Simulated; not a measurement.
## Run report: Si₂H₆O, frequency calculation

The run: frequency calculation of Si₂H₆O, SMILES [SiH3]O[SiH3]. Method and program: HF/3-21G, RHF.

The geometry was optimised with HF/3-21G. Figures and captions count atoms from 1; the log counts them from 0 in places.

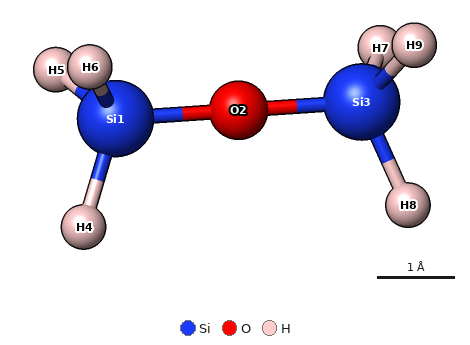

The structure as given in the input (ball-and-stick view, seen at a tilt; atoms are numbered from 1 in the order of the input). Bond lengths as drawn: H–Si 1.49 Å and O–Si 1.65 Å.

**Input file**
```yaml
crystal:
  periodic: [false, false, false]
  atoms:
    - {symbol: Si, position_ang: [-0.780268, 1.098281, -0.945895]}
    - {symbol: O, position_ang: [0.000013, 0.000041, 0.000037]}
    - {symbol: Si, position_ang: [0.780266, -1.098276, 0.945901]}
    - {symbol: H, position_ang: [-1.858038, 0.442100, -1.729981]}
    - {symbol: H, position_ang: [0.165897, 1.735907, -1.897285]}
    - {symbol: H, position_ang: [-1.393264, 2.164905, -0.113129]}
    - {symbol: H, position_ang: [2.222911, -1.159083, 0.596584]}
    - {symbol: H, position_ang: [0.199135, -2.453220, 0.763248]}
    - {symbol: H, position_ang: [0.663349, -0.730655, 2.380521]}
basis:
  gaussian:
    orbitals: 3-21G.json
hamiltonian:
  xc: hf
phonons:
  temperatures:
    t_min: 298.15
    t_max: 298.15
    t_step: 1
```

Machine: 1 thread of Arm Neoverse V1, 24 GiB of memory available, shared host.

Run as:
```bash
dft run in.yaml --threads 1 --pin off --max-ram 3480MiB --events-out events.jsonl --progress --plain --runs-dir runs
```

**Log**
```
Functional definition: HF
  name "HF"
  exchange = exact_x
  correlation = 0
523 factors; integrals over basis functions are off by at most 2.7e-4 eV
mean field evaluation 1: about -17761.2423 eV, gradient 3.1e1 eV
mean field evaluation 2: about -17761.4496 eV, gradient 3.1e1 eV
mean field evaluation 4: about -17763.3287 eV, gradient 1.9e0 eV
mean field evaluation 8: about -17763.3502 eV, gradient 4.4e-2 eV
mean field -17763.35021413 eV, -652.7910799379 hartree, gradient 5.9e-5 eV, S^2 0.000000; 0 other end points of the search recorded, 0 dependent functions left out
the calculation of the forces begins
reference -17763.35021413 eV, -652.7910799379 hartree; 21, 21 occupied and 26, 26 virtual orbitals, 523 factors
these checks for a lower state are left out or cut short: stability, starts, cluster_reference, orbital_swaps, neighbouring_geometries, increment
523 factors; integrals over basis functions are off by at most 2.7e-4 eV
mean field evaluation 16: about -17763.3501 eV, gradient 2.8e-3 eV
mean field -17763.35009849 eV, -652.7910756884 hartree, gradient 3.7e-6 eV, S^2 0.000000; 0 other end points of the search recorded, 0 dependent functions left out
[... from here on the field's lines of each further geometry are left out, up to the last ...]
the calculation of the forces begins
reference -17763.35015889 eV, -652.7910779079 hartree; 21, 21 occupied and 26, 26 virtual orbitals, 523 factors
these checks for a lower state are left out or cut short: stability, starts, cluster_reference, orbital_swaps, neighbouring_geometries, increment
523 factors; integrals over basis functions are off by at most 2.7e-4 eV
mean field -17763.35015855 eV, -652.7910778954 hartree, gradient 3.7e-6 eV, S^2 0.000000; 0 other end points of the search recorded, 0 dependent functions left out
the calculation of the forces begins
reference -17763.35015855 eV, -652.7910778954 hartree; 21, 21 occupied and 26, 26 virtual orbitals, 523 factors
Total energy: -17763.35021413 eV, -652.7910799379 hartree
Atom 0 at    -0.780268     1.098281    -0.945895 Å, force     0.000060     0.000076     0.000038 eV/Å
Atom 1 at     0.000013     0.000041     0.000037 Å, force    -0.000058    -0.000051    -0.000067 eV/Å
Atom 2 at     0.780266    -1.098276     0.945901 Å, force    -0.000009     0.000003     0.000093 eV/Å
Atom 3 at    -1.858038     0.442100    -1.729981 Å, force     0.000018    -0.000030     0.000049 eV/Å
Atom 4 at     0.165897     1.735907    -1.897285 Å, force     0.000023     0.000040    -0.000065 eV/Å
Atom 5 at    -1.393264     2.164905    -0.113129 Å, force    -0.000016    -0.000040     0.000001 eV/Å
Atom 6 at     2.222911    -1.159083     0.596584 Å, force     0.000012     0.000029    -0.000058 eV/Å
Atom 7 at     0.199135    -2.453220     0.763248 Å, force    -0.000008    -0.000008     0.000019 eV/Å
Atom 8 at     0.663349    -0.730655     2.380521 Å, force    -0.000023    -0.000019    -0.000010 eV/Å
Dipole moment:    -0.000012    -0.000016    -0.000013 e Å
Vibrations: 46.04 134.28 134.28 586.76 772.31 772.32 830.60 830.60 1019.01 1019.01 1032.57 1032.58 1074.81 1146.84 1302.64 2278.13 2278.14 2282.88 2282.89 2300.70 2314.89 cm⁻¹, zero-point energy 1.579080 eV
```

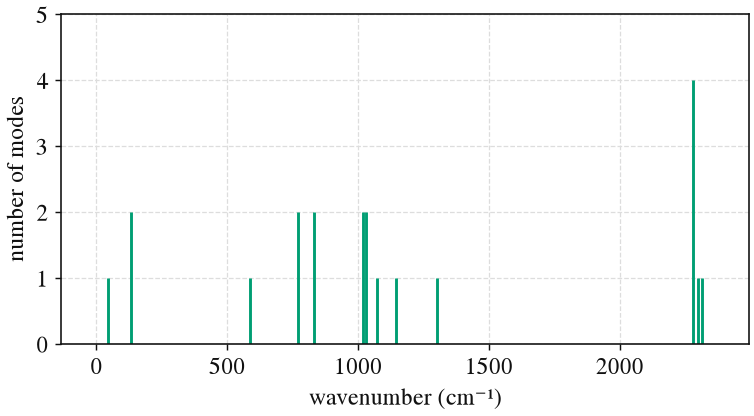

Harmonic vibrational wavenumbers from the force constants; neighbouring modes closer than 10 cm⁻¹ are counted in one stick. 21 modes from 46 to 2315 cm⁻¹, none imaginary.

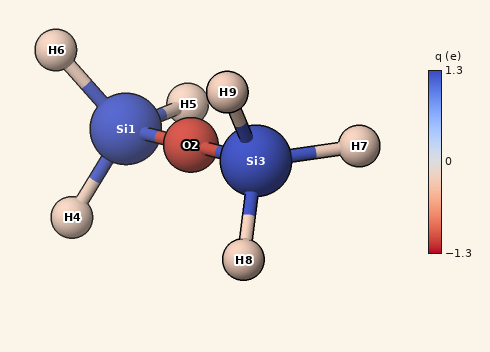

Mulliken charges, as the colour of each atom (ball-and-stick view, seen at a tilt; atoms are numbered from 1 in the order of the input). By element: Si +1.26, O −1.08 and H −0.24 e.

**Summary**

```tsv
quantity	value
outcome	converged
total energy	−652.791080 hartree
basis functions	47
largest force	0.000 eV/Å
zero-point energy	0.058030 hartree
dipole moment	0.00 D
wavenumbers, lowest and highest	46 and 2315 cm⁻¹
wall time	18 s
peak memory	0.088 GiB
```
